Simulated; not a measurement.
**Effective band structure of SrCa3Cu8Si8 (Sr on 25 % of the Ca sites, one arrangement)**

How much of the parent's band structure survives the second element in SrCa3Cu8Si8 (Sr on 25 % of the Ca sites, one arrangement)?

Main program and level: unnamed code; DFT, LDA, plane-wave PAW, default files, scalar-relativistic, in the first sound run; inputs show where later runs differ.

The structure was built from a prototype and need not be the compound's stable phase.

### 1. The structure

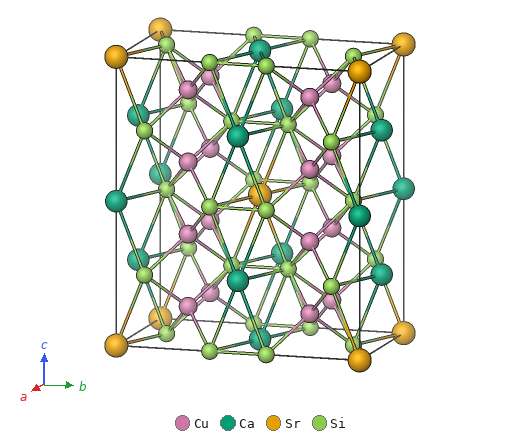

Start, viewed slightly off an axis; copper pink, calcium teal, strontium orange, silicon green. This picture shows the conventional cell, with its axes. Some periodic images of atoms are drawn too.

### 2. Relaxation

Atoms near a foreign or missing neighbour move off the ideal sites, so they are relaxed first.

Input file input.yaml:

```yaml
crystal:
  lattice:
    - [4.08, -4.08, 0.0]
    - [-2.04, -6.12, 5.0]
    - [-2.04, -6.12, -5.0]
  atoms:
    - { symbol: Cu, position: [0.125, 0.875, 0.375] }
    - { symbol: Cu, position: [0.875, 0.625, 0.125] }
    - { symbol: Cu, position: [0.625, 0.375, 0.875] }
    - { symbol: Cu, position: [0.375, 0.125, 0.625] }
    - { symbol: Cu, position: [0.625, 0.875, 0.375] }
    - { symbol: Cu, position: [0.375, 0.625, 0.125] }
    - { symbol: Cu, position: [0.125, 0.375, 0.875] }
    - { symbol: Cu, position: [0.875, 0.125, 0.625] }
    - { symbol: Ca, position: [0.75, 0.75, 0.75] }
    - { symbol: Ca, position: [0.5, 0.5, 0.5] }
    - { symbol: Ca, position: [0.25, 0.25, 0.25] }
    - { symbol: Sr, position: [0.0, 0.0, 0.0] }
    - { symbol: Si, position: [0.75, 0.366, 0.134] }
    - { symbol: Si, position: [0.5, 0.116, 0.884] }
    - { symbol: Si, position: [0.25, 0.866, 0.634] }
    - { symbol: Si, position: [0.0, 0.616, 0.384] }
    - { symbol: Si, position: [0.75, 0.134, 0.366] }
    - { symbol: Si, position: [0.5, 0.884, 0.116] }
    - { symbol: Si, position: [0.25, 0.634, 0.866] }
    - { symbol: Si, position: [0.0, 0.384, 0.616] }
kpoints:
  mp_grid: { grid: [6, 6, 6] }
scf:
  occupations: { method: fermi_dirac, width: 0.05 }
  n_extra_bands: 22
hamiltonian:
  xc: lda
  pseudopotentials: { kind: paw }
output:
  forces: true
relax:
  f_tol: 0.04
  max_steps: 40
```

Launch:

```
dft run input.yaml --threads 4 --pin off --max-ram 14336MiB --backend cpu --events-out ev --progress --plain --runs-dir out
```

Numbers of over 12 decimals in the logs are rounded to 6 here.

Log:

```text
scf.n_extra_bands = 22 over 112 filled bands (N_el = 224.0): the run solves 134 bands
Engine: dft, aarch64-unknown-linux-gnu
Pseudopotentials: kind: paw
Pseudopotential: Cu, paw, valence charge 19, recommended cutoff 420 eV (normal), Cu.paw
Pseudopotential: Ca, paw, valence charge 10, recommended cutoff 420 eV (normal), Ca.paw
Pseudopotential: Sr, paw, valence charge 10, recommended cutoff 420 eV (normal), Sr.paw
Pseudopotential: Si, paw, valence charge 4, recommended cutoff 420 eV (normal), Si.paw
Functional definition: SPW92
  exchange = slater_x
  correlation = pw_c
Crystal: 20 atoms, lattice volume = 332.928 Å³
Basis set: ecut = 420 eV, 6527 PW (Γ)
Bands: 134, of which v1, the nominal top of the filled ones, is band 112 counted from 1 (111 counted from 0)
Symmetry: 8 space group operations
Space group: Immm (ITA 71), of the structure as read, at distance tolerance 6.9e-5 Å
k-points: 46 of 216
Non-local potential: Cu, projectors of the file, l = 0: 3, l = 1: 2, l = 2: 3, l = 3: 1
Non-local potential: Ca, projectors of the file, l = 0: 3, l = 1: 2, l = 2: 2
Non-local potential: Sr, projectors of the file, l = 0: 3, l = 1: 2, l = 2: 2
Non-local potential: Si, projectors of the file, l = 0: 2, l = 1: 2, l = 2: 2
PAW form: soft (Blöchl's): semilocal exchange-correlation on the pseudo side does not see the compensation charge
PAW frozen core: Cu, regenerated for the run's functional, and the local potential with it (the file was generated under x = pbe(κ = 0.804, μ = 0.219515), c = pbe(β = 0.066725))
PAW frozen core: Ca, regenerated for the run's functional, and the local potential with it (the file was generated under x = pbe(κ = 0.804, μ = 0.219515), c = pbe(β = 0.066725))
PAW frozen core: Sr, regenerated for the run's functional, and the local potential with it (the file was generated under x = pbe(κ = 0.804, μ = 0.219515), c = pbe(β = 0.066725))
PAW frozen core: Si, regenerated for the run's functional, and the local potential with it (the file was generated under x = pbe(κ = 0.804, μ = 0.219515), c = pbe(β = 0.066725))
PAW one-centre angular grid: Cu, 590 points (default); XC on 64 Gauss nodes
PAW one-centre angular grid: Ca, 110 points (default); XC on 64 Gauss nodes
PAW one-centre angular grid: Sr, 110 points (default); XC on 64 Gauss nodes
PAW one-centre angular grid: Si, 110 points (default); XC on 64 Gauss nodes
Initial density: superposition of atomic densities (neutral atoms: chi_scale 0, normalization atom), corrected by the library's trained network
Initial wavefunctions: pseudopotential atomic-orbital guess
Functional: x = slater, c = lda
SCF iter   1: F=—  HF=-66085.624904 eV  |F-HF|=—  |Δ(HF+E_count)|=         —  Δρ=8.61e-3  dr2=1.27e-1  ethr=1.77e-3  ⟨swp⟩=6.4  Hψ=24893  notcnv=0  defer=322
preconditioner: auto → Kerker (q_TF=auto, 2.554 Å⁻¹)  [metal: Δε(μ)=0.002 eV  Ē_g=9.356 eV  σ=0.050 eV  W_gap=0.01  n_scr=106 (ndim 8)  ℏωp=25.1 eV  f_vac=0.000  D(μ)=5.34/eV (n_scr^D=28)]
SCF iter   2: F=—  HF=-66085.593040 eV  |F-HF|=—  |Δ(HF+E_count)|=   3.19e-2  Δρ=2.88e-3  dr2=4.77e-2  ethr=5.67e-5  ⟨swp⟩=2.0  Hψ=10662  notcnv=0  defer=606
SCF iter   3: F=—  HF=-66085.587205 eV  |F-HF|=—  |Δ(HF+E_count)|=   5.83e-3  Δρ=1.88e-3  dr2=1.56e-2  ethr=2.13e-5  ⟨swp⟩=2.0  Hψ=6754  notcnv=0  defer=606
SCF iter   4: F=—  HF=-66085.584348 eV  |F-HF|=—  |Δ(HF+E_count)|=   2.86e-3  Δρ=3.12e-4  dr2=4.85e-4  ethr=6.98e-6  ⟨swp⟩=2.0  Hψ=8319  notcnv=0  defer=606
SCF iter   5: F=—  HF=-66085.584258 eV  |F-HF|=—  |Δ(HF+E_count)|=   8.98e-5  Δρ=8.14e-5  dr2=4.60e-5  ethr=2.17e-7  ⟨swp⟩=2.0  Hψ=8860  notcnv=0  defer=606
SCF iter   6: F=-66085.584246 eV  HF=-66085.584249 eV  |F-HF|=2.53e-6  |Δ(HF+E_count)|=   9.89e-6  Δρ=1.94e-5  dr2=3.62e-6  ethr=1.79e-8  ⟨swp⟩=4.0  Hψ=18996  notcnv=0
SCF 1 converged in 6 iterations: F = -66085.584246 eV  dr2 = 3.62e-6
  greatest PAW one-centre occupation: 1.000 electrons in one spin orbital (limit 2), on the Cu atom at site 4 (counted from 0), in its partial waves of l = 0
relax step   1: F+E_penalty+E_count = -66085.58424600 eV  Δ(F+E_penalty+E_count) = +0.000e0 eV  max|allowed force component| = 1.007e0 eV/Å  Δτ_max = 0.0000 Å  (6 SCF iters, dr2 threshold 4.00e-5 eV, accepted)
Initial density: handed on by an earlier stage of this run
Initial wavefunctions: those handed on with the density
iter 1 solved again at ethr=1.25e-5 eV; its pass at ethr=3.10e-3 eV (dr2=2.81e-2 eV) is discarded
SCF iter   1: F=—  HF=-66085.751945 eV  |F-HF|=—  |Δ(HF+E_count)|=         —  Δρ=2.25e-3  dr2=2.99e-2  ethr=1.25e-5  ⟨swp⟩=2.3  Hψ=18104  notcnv=0  defer=608
preconditioner: auto → Kerker (q_TF=auto, 2.554 Å⁻¹)  [metal: Δε(μ)=0.012 eV  Ē_g=9.385 eV  σ=0.050 eV  W_gap=0.06  n_scr=106 (ndim 8)  ℏωp=25.1 eV  f_vac=0.000  D(μ)=5.01/eV (n_scr^D=16)]
SCF iter   2: F=—  HF=-66085.746458 eV  |F-HF|=—  |Δ(HF+E_count)|=   5.49e-3  Δρ=1.17e-3  dr2=1.31e-2  ethr=1.25e-5  ⟨swp⟩=1.7  Hψ=6945  notcnv=0  defer=608
SCF iter   3: F=—  HF=-66085.743635 eV  |F-HF|=—  |Δ(HF+E_count)|=   2.82e-3  Δρ=1.00e-3  dr2=2.50e-3  ethr=5.86e-6  ⟨swp⟩=2.0  Hψ=8375  notcnv=0  defer=608
SCF iter   4: F=—  HF=-66085.742835 eV  |F-HF|=—  |Δ(HF+E_count)|=   8.00e-4  Δρ=2.02e-4  dr2=2.63e-4  ethr=1.12e-6  ⟨swp⟩=2.0  Hψ=8336  notcnv=0  defer=608
iter 5 did not close the SCF: its close was put off for the readings that it lacked (scf_convergence_deferred on its scf_iter line)
SCF iter   5: F=-66085.742770 eV  HF=-66085.742784 eV  |F-HF|=1.40e-5  |Δ(HF+E_count)|=   5.11e-5  Δρ=3.47e-5  dr2=1.76e-5  ethr=1.17e-7  ⟨swp⟩=2.0  Hψ=7606  notcnv=0  defer=608
SCF iter   6: F=-66085.742779 eV  HF=-66085.742782 eV  |F-HF|=2.58e-6  |Δ(HF+E_count)|=   2.34e-6  Δρ=2.01e-5  dr2=3.08e-6  ethr=7.85e-9  ⟨swp⟩=2.0  Hψ=17526  notcnv=0
SCF 2 converged in 6 iterations: F = -66085.742779 eV  dr2 = 3.08e-6
  greatest PAW one-centre occupation: 1.000 electrons in one spin orbital (limit 2), on the Cu atom at site 7 (counted from 0), in its partial waves of l = 0
relax step   2: F+E_penalty+E_count = -66085.74277909 eV  Δ(F+E_penalty+E_count) = -1.585e-1 eV  max|allowed force component| = 5.492e-1 eV/Å  Δτ_max = 0.0295 Å  (6 SCF iters, dr2 threshold 6.34e-5 eV, accepted)
SCF iter   1: F=—  HF=-66085.840454 eV  |F-HF|=—  |Δ(HF+E_count)|=         —  Δρ=3.25e-3  dr2=4.67e-2  ethr=2.48e-4  ⟨swp⟩=4.7  Hψ=12195  notcnv=0  defer=604
preconditioner: auto → Kerker (q_TF=auto, 2.554 Å⁻¹)  [metal: Δε(μ)=0.032 eV  Ē_g=9.428 eV  σ=0.050 eV  W_gap=0.16  n_scr=106 (ndim 8)  ℏωp=25.1 eV  f_vac=0.000  D(μ)=5.16/eV (n_scr^D=28)]
SCF iter   2: F=—  HF=-66085.830817 eV  |F-HF|=—  |Δ(HF+E_count)|=   9.64e-3  Δρ=1.65e-3  dr2=1.93e-2  ethr=2.08e-5  ⟨swp⟩=1.0  Hψ=7130  notcnv=0  defer=604
SCF iter   3: F=—  HF=-66085.826363 eV  |F-HF|=—  |Δ(HF+E_count)|=   4.45e-3  Δρ=1.34e-3  dr2=4.05e-3  ethr=8.62e-6  ⟨swp⟩=2.0  Hψ=8368  notcnv=0  defer=604
SCF iter   4: F=—  HF=-66085.825349 eV  |F-HF|=—  |Δ(HF+E_count)|=   1.01e-3  Δρ=2.62e-4  dr2=3.66e-4  ethr=1.81e-6  ⟨swp⟩=2.0  Hψ=8337  notcnv=0  defer=604
SCF iter   5: F=—  HF=-66085.825267 eV  |F-HF|=—  |Δ(HF+E_count)|=   8.11e-5  Δρ=5.67e-5  dr2=2.05e-5  ethr=1.63e-7  ⟨swp⟩=2.0  Hψ=8114  notcnv=0  defer=604
SCF iter   6: F=-66085.825263 eV  HF=-66085.825265 eV  |F-HF|=2.25e-6  |Δ(HF+E_count)|=   2.52e-6  Δρ=2.57e-5  dr2=3.80e-6  ethr=8.42e-9  ⟨swp⟩=4.0  Hψ=18867  notcnv=0
SCF 3 converged in 6 iterations: F = -66085.825263 eV  dr2 = 3.80e-6
relax step   3: F+E_penalty+E_count = -66085.82526260 eV  Δ(F+E_penalty+E_count) = -8.248e-2 eV  max|allowed force component| = 8.293e-2 eV/Å  Δτ_max = 0.0413 Å  (6 SCF iters, dr2 threshold 1.89e-5 eV, accepted)
SCF iter   1: F=—  HF=-66085.828259 eV  |F-HF|=—  |Δ(HF+E_count)|=         —  Δρ=7.08e-4  dr2=4.72e-3  ethr=1.09e-5  ⟨swp⟩=4.2  Hψ=13380  notcnv=0  defer=605
preconditioner: auto → Kerker (q_TF=auto, 2.554 Å⁻¹)  [metal: Δε(μ)=0.030 eV  Ē_g=9.429 eV  σ=0.050 eV  W_gap=0.15  n_scr=106 (ndim 8)  ℏωp=25.1 eV  f_vac=0.000  D(μ)=5.17/eV (n_scr^D=28)]
SCF iter   2: F=—  HF=-66085.827609 eV  |F-HF|=—  |Δ(HF+E_count)|=   6.49e-4  Δρ=4.04e-4  dr2=2.25e-3  ethr=2.11e-6  ⟨swp⟩=1.0  Hψ=7130  notcnv=0  defer=605
SCF iter   3: F=—  HF=-66085.827205 eV  |F-HF|=—  |Δ(HF+E_count)|=   4.04e-4  Δρ=3.28e-4  dr2=3.35e-4  ethr=1.00e-6  ⟨swp⟩=2.0  Hψ=9042  notcnv=0  defer=605
SCF iter   4: F=—  HF=-66085.827120 eV  |F-HF|=—  |Δ(HF+E_count)|=   8.56e-5  Δρ=8.89e-5  dr2=5.16e-5  ethr=1.49e-7  ⟨swp⟩=2.0  Hψ=8150  notcnv=0  defer=605
SCF iter   5: F=—  HF=-66085.827451 eV  |F-HF|=—  |Δ(HF+E_count)|=   3.31e-4  Δρ=2.21e-5  dr2=3.51e-6  ethr=2.30e-8  ⟨swp⟩=2.0  Hψ=8070  notcnv=0  defer=605
SCF iter   6: F=—  HF=-66085.827451 eV  |F-HF|=—  |Δ(HF+E_count)|=   5.84e-7  Δρ=8.39e-6  dr2=4.84e-7  ethr=1.57e-9  ⟨swp⟩=2.0  Hψ=9057  notcnv=0  defer=605
SCF iter   7: F=-66085.827451 eV  HF=-66085.827451 eV  |F-HF|=4.84e-8  |Δ(HF+E_count)|=   1.05e-7  Δρ=2.25e-6  dr2=3.23e-8  ethr=4.46e-11  ⟨swp⟩=4.3  Hψ=20233  notcnv=0
SCF 4 converged in 7 iterations: F = -66085.827451 eV  dr2 = 3.23e-8
  greatest PAW one-centre occupation: 1.000 electrons in one spin orbital (limit 2), on the Cu atom at site 5 (counted from 0), in its partial waves of l = 0
relax step   4: F+E_penalty+E_count = -66085.82745056 eV  Δ(F+E_penalty+E_count) = -2.188e-3 eV  max|allowed force component| = 2.797e-3 eV/Å  Δτ_max = 0.0121 Å  (7 SCF iters, accepted)
SCF converged after 7 iterations
Free energy (F): -66085.827451 eV
Harris-Foulkes:  -66085.827451 eV  (|F-HF|=4.84e-8)
Internal energy: -66085.783047 eV  (E = F + TS)
E sigma→0 (E₀):  -66085.805249 eV
Entropy (-TS):   -0.044403 eV (-2.220 meV/atom)
Fermi energy:    10.593759 eV
--- Per-component energies (eV) ---
  E_band       = -4062.883792
  E_kinetic    = 3810.856811
  E_local      = -48452.822528  (includes V_loc(G=0)·N_el)
  E_nonlocal   = 3750.448787
  E_hartree    = 21330.841332
  E_xc         = -1737.314348
  E_vxc        = -1984.993059  (∫ρ·V_xc dr)
  E_paw        = -21662.129116  (= ΣΔE_a)
  E_vpaw       = -3848.088273  (= ΣTr[D̂ρ^β])
  E_aug_tail   = 0.001575  (compensation charges beyond the density's cutoff)
  E_ewald      = -23131.081119
  E_core_change = 5.415559  (= ΣΔE_core)
  E_smearing   = -0.044403  (= −TS)
  E_closure    = 0.000000  (closes the sum)
  Σ components = -66085.827451   (vs F -66085.827451, Δ=0.00e0)
--- Forces (eV/Å), atoms counted from 1 ---
  atom   1  Cu    -0.00156796    -0.00039660     0.00279684
  atom   2  Cu     0.00156796     0.00039660     0.00279684
  atom   3  Cu    -0.00039660    -0.00156796    -0.00279684
  atom   4  Cu     0.00039660     0.00156796    -0.00279684
  atom   5  Cu    -0.00039660    -0.00156796     0.00279684
  atom   6  Cu     0.00039660     0.00156796     0.00279684
  atom   7  Cu    -0.00156796    -0.00039660    -0.00279684
  atom   8  Cu     0.00156796     0.00039660    -0.00279684
  atom   9  Ca    -0.00165109    -0.00165109     0.00000000
  atom  10  Ca     0.00000000     0.00000000     0.00000000
  atom  11  Ca     0.00165109     0.00165109     0.00000000
  atom  12  Sr    -0.00000000     0.00000000     0.00000000
  atom  13  Si    -0.00061273    -0.00061273    -0.00098336
  atom  14  Si    -0.00000000     0.00000000     0.00261960
  atom  15  Si     0.00061273     0.00061273    -0.00098336
  atom  16  Si    -0.00000000     0.00000000    -0.00116538
  atom  17  Si    -0.00061273    -0.00061273     0.00098336
  atom  18  Si     0.00000000     0.00000000    -0.00261960
  atom  19  Si     0.00061273     0.00061273     0.00098336
  atom  20  Si     0.00000000     0.00000000     0.00116538
  max |Σ_I F_I| component: 1.52e-18 eV/Å
--- Relaxed structure (4 steps of the walk, 4 accepted, 0 SCFs on fresh bases) ---
  F+E_penalty+E_count = -66085.82745056 eV   max|allowed force component| = 2.797e-3 eV/Å
  atoms:
    - { symbol: Cu, position: [0.123692, 0.874450, 0.377298] }
    - { symbol: Cu, position: [0.876308, 0.622702, 0.125550] }
    - { symbol: Cu, position: [0.624560, 0.377298, 0.874450] }
    - { symbol: Cu, position: [0.375440, 0.125550, 0.622702] }
    - { symbol: Cu, position: [0.624560, 0.874450, 0.377298] }
    - { symbol: Cu, position: [0.375440, 0.622702, 0.125550] }
    - { symbol: Cu, position: [0.123692, 0.377298, 0.874450] }
    - { symbol: Cu, position: [0.876308, 0.125550, 0.622702] }
    - { symbol: Ca, position: [0.750306, 0.749694, 0.749694] }
    - { symbol: Ca, position: [0.5, 0.5, 0.5] }
    - { symbol: Ca, position: [0.249694, 0.250306, 0.250306] }
    - { symbol: Sr, position: [0, 0, 0] }
    - { symbol: Si, position: [0.748536, 0.373689, 0.129240] }
    - { symbol: Si, position: [0.5, 0.123865, 0.876135] }
    - { symbol: Si, position: [0.251464, 0.870760, 0.626311] }
    - { symbol: Si, position: [-5.551115123125783e-17, 0.621970, 0.378030] }
    - { symbol: Si, position: [0.748536, 0.129240, 0.373689] }
    - { symbol: Si, position: [0.5, 0.876135, 0.123865] }
    - { symbol: Si, position: [0.251464, 0.626311, 0.870760] }
    - { symbol: Si, position: [-5.551115123125783e-17, 0.378030, 0.621970] }
```

Run time: 1.9 min. Hardware: 4 threads of Arm Neoverse V1, shared host; peak memory 2 GiB; 7.4 min of CPU time.

Relaxation path:

| step | energy less that of the first step (eV) | largest force component (eV/Å) |
| --- | --- | --- |
| 1 | 0.0000 | 1.0069 |
| 2 | -0.1585 | 0.5492 |
| 3 | -0.2410 | 0.0829 |
| 4 | -0.2432 | 0.0028 |

Forces are held to the 8 operations that the run works with; a distortion that breaks them can't arise in this run.

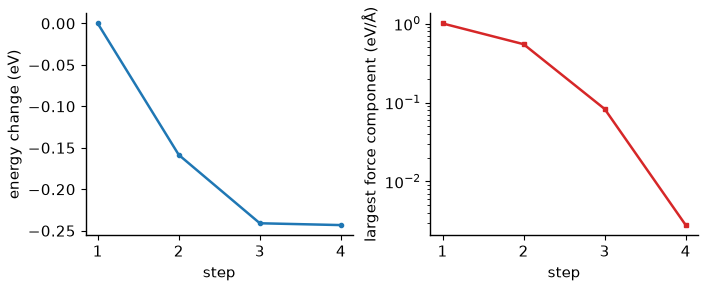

Energy and largest force along the relaxation.

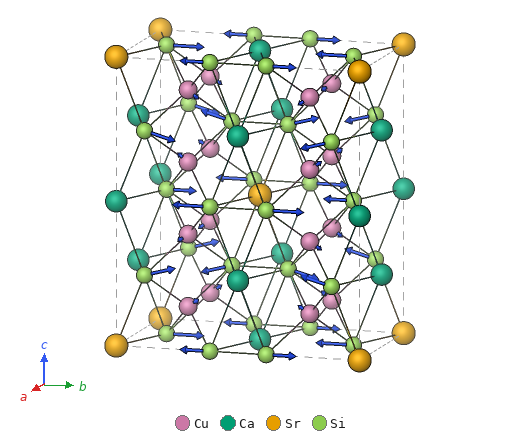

Displacements in the relaxation, exaggerated; the longest in the cell stands for 0.08 Å. Some periodic images of atoms are drawn too.

The atoms that moved most (Å):

```csv
atom,dx,dy,dz,length
Si14,0.000,0.000,0.079,0.079
Si18,0.000,0.000,-0.079,0.079
Si19,0.012,0.012,-0.062,0.064
Si15,0.012,0.012,0.062,0.064
Si13,-0.012,-0.012,0.062,0.064
Si17,-0.012,-0.012,-0.062,0.064
Si20,0.000,0.000,-0.060,0.060
Si16,0.000,0.000,0.060,0.060
```

Final coordinates:

```cif
data_structure
_symmetry_space_group_name_H-M 'P 1'
_symmetry_Int_Tables_number 1
_cell_length_a 5.7700
_cell_length_b 8.1619
_cell_length_c 8.1619
_cell_angle_alpha 75.556
_cell_angle_beta 69.300
_cell_angle_gamma 69.300
_cell_volume 332.93
loop_
_atom_site_label
_atom_site_type_symbol
_atom_site_fract_x
_atom_site_fract_y
_atom_site_fract_z
_atom_site_occupancy
Cu1 Cu 0.12369 0.87445 0.37730 1
Cu2 Cu 0.87631 0.62270 0.12555 1
Cu3 Cu 0.62456 0.37730 0.87445 1
Cu4 Cu 0.37544 0.12555 0.62270 1
Cu5 Cu 0.62456 0.87445 0.37730 1
Cu6 Cu 0.37544 0.62270 0.12555 1
Cu7 Cu 0.12369 0.37730 0.87445 1
Cu8 Cu 0.87631 0.12555 0.62270 1
Ca9 Ca 0.75031 0.74969 0.74969 1
Ca10 Ca 0.50000 0.50000 0.50000 1
Ca11 Ca 0.24969 0.25031 0.25031 1
Sr12 Sr 0.00000 0.00000 0.00000 1
Si13 Si 0.74854 0.37369 0.12924 1
Si14 Si 0.50000 0.12386 0.87614 1
Si15 Si 0.25146 0.87076 0.62631 1
Si16 Si 0.00000 0.62197 0.37803 1
Si17 Si 0.74854 0.12924 0.37369 1
Si18 Si 0.50000 0.87614 0.12386 1
Si19 Si 0.25146 0.62631 0.87076 1
Si20 Si 0.00000 0.37803 0.62197 1
```

Numbers from this step:

```yaml
free_energy: -66085.8275 eV
energy_at_zero_smearing: -66085.8052 eV
smearing_term_ts: 0.04440 eV
fermi_energy: 10.59 eV
symmetry_operations: 8
```

The relaxation ends 12 meV an atom lower, with a largest force component of 0.0028 eV/Å.

[end of part 1 of 3]

[Logs are printed without paths, hosts, clocks, repeated set-up lines and the standing remarks that a program may print on its own settings, such as how far it seeks lower states.]

[Hosts, paths, dates, database ids (printed as entryN), source tags and the programs' standing remarks are cut or masked in the printed files.]

[Maps of the electrostatic potential energy from the program leave out the sawtooth potential of an applied field or a dipole correction, so their vacuum need not be flat; work functions include it.]
